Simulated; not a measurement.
BrH₃Si₃ (SMILES [SiH2]=[Si]=[SiH]Br)

Input file:

```
crystal:
  periodic: [false, false, false]
  atoms:
    - symbol: Br
      position_ang: [-2.950944, 3.783219, -2.667432]
    - symbol: Si
      position_ang: [-0.792568, -0.694508, -1.807031]
    - symbol: Si
      position_ang: [-0.497538, 1.321267, -0.798316]
    - symbol: Si
      position_ang: [-2.374067, 1.690965, -2.032839]
    - symbol: H
      position_ang: [-1.947812, -1.292279, -2.574866]
    - symbol: H
      position_ang: [0.358538, -1.662040, -1.927667]
    - symbol: H
      position_ang: [-3.402494, 0.813807, -2.705506]
basis:
  gaussian: {orbitals: def2-TZVPD}
total_charge: 0
hamiltonian: {xc: {name: PBE0}}
output: {forces: true, orbitals: {seedname: orbitals}}
```

Run with:

```sh
dft run input.yaml --threads 1 --pin off --max-ram 2610MiB --events-out events.jsonl --progress --plain --runs-dir runs
```

Geometry: BLYP-D3(BJ)/def2-SVP.

These are results of an electronic-structure code, isolated molecule in a Gaussian basis; Kohn-Sham density functional theory, functional PBE0, not measurements.

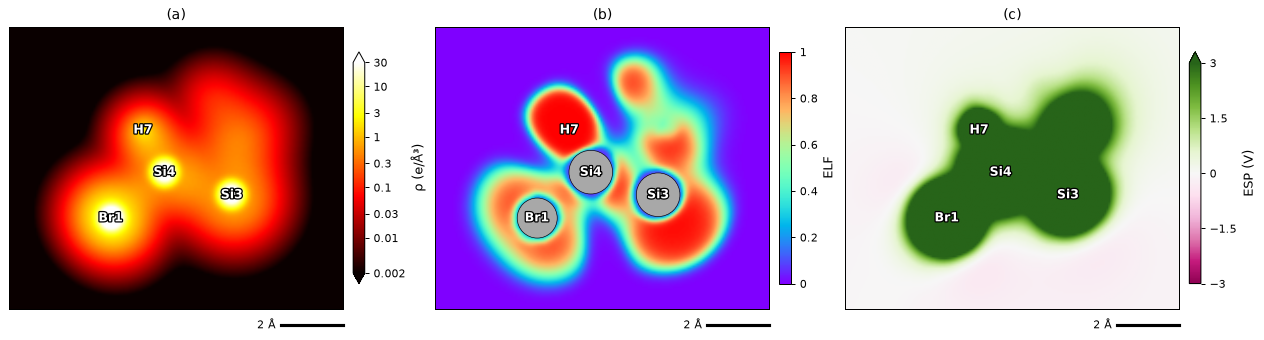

Figure 1. (a) electron density; (b) electron localisation function; (c) electrostatic potential on the plane of atoms Br1, Si4 and Si3. Grey discs cover the atomic cores in the ELF map.

### Describe what can be read from this map.

Atoms in the plane: Br, Si and H.
Si–Br (2.26 Å): ρ at the midpoint is about 0.72 e/Å³, with its minimum of 0.56 e/Å³ about 0.8 Å from Si; the ELF peaks at about 0.85 between the atoms: a shared but strongly polarised pair.
Si–Si (2.28 Å): the density is about 0.58 e/Å³ at the midpoint; the ELF peaks at about 0.90 between the atoms (a covalent bond).
Si–H (1.51 Å): the density is about 0.8 e/Å³ at the midpoint; the ELF climbs to about 1 towards the hydrogen, as it does in any bond to H.
The ELF also peaks beside Br1 and Si3, away from the bonds: lone-pair regions.
In this plane, outside the dense part of the molecule, the potential is most negative (−0.4 V) near Br1.

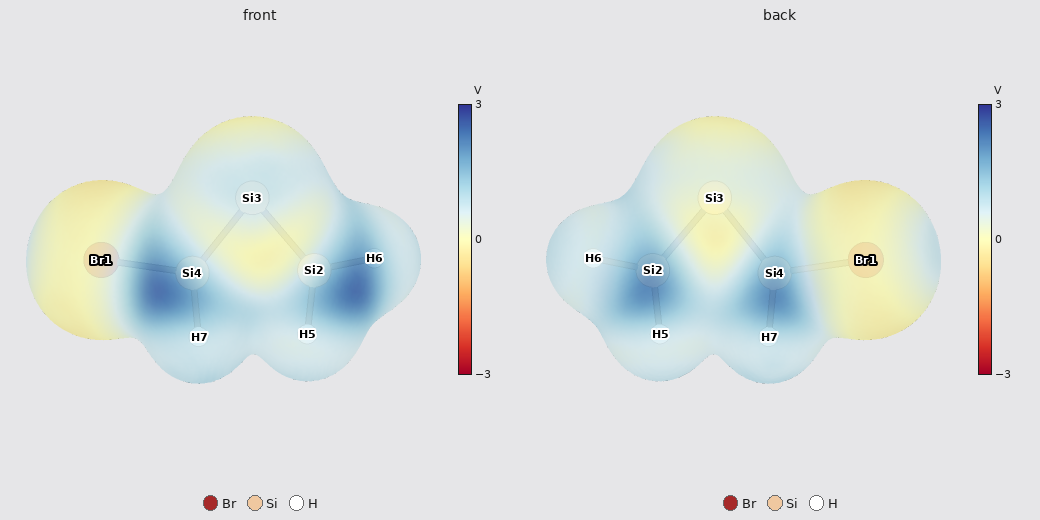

Figure 2. The molecular electrostatic potential painted on the density surface at 0.004 e/bohr³, seen from the front and from behind; the colour scale runs from red (negative) to blue (positive).

### Where is the surface potential most negative and most positive?

The most negative region (about −0.3 V) lies over Br1, the most positive (about +2.4 V) over Si2 and Si4. Br1 shows a σ-hole: about +0.8 V at the tip opposite its bond, against about −0.1 V on its flanks.

### What dipole moment does the calculation give?

Its dipole moment is 1.63 D.

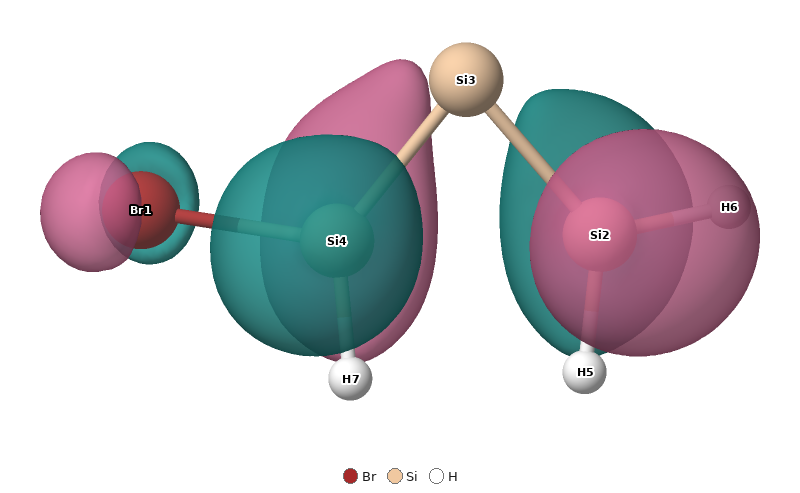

Figure 3. The LUMO at ±0.1 Å⁻³ᐟ² (teal and pink are the two phases), seen across its widest extent.

### Describe this orbital and give its energy.

It lies mainly on Si2 (about 40 %), Si4 (about 35 %), Si3 (about 10 %) and Br1 (about 10 %). Its energy is −2.86 eV.

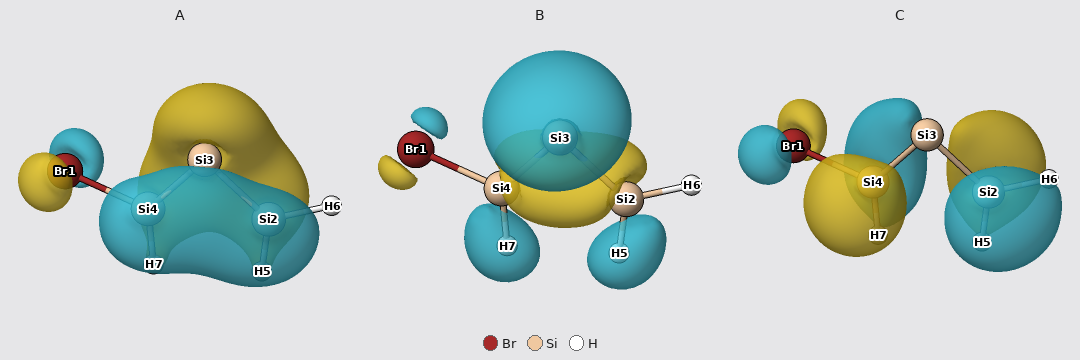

Figure 4. Three frontier orbitals at ±0.08 Å⁻³ᐟ² (yellow and cyan are the two phases), in no order.

### Order the three orbitals by energy and name them.

B is the HOMO−1 (−7.39 eV). By Hirshfeld shares it lies mainly on Si3 (about 60 %), Si2 (about 15 %) and Si4 (about 15 %). A is the HOMO (−6.53 eV). It lies mainly on Si3 (about 35 %), Si2 (about 30 %) and Si4 (about 25 %); π-bonding across Si3–Si2. C is the LUMO (−2.86 eV). By Hirshfeld shares it lies mainly on Si2 (about 40 %), Si4 (about 35 %), Si3 (about 10 %) and Br1 (about 10 %).

### What is the HOMO–LUMO gap?

3.67 eV between the orbital energies.

Cost: the run behind this (7 atoms in its input) needed 41 s of wall time on one thread of AMD EPYC (Zen 3). The host was shared with other jobs. The program was a development build.
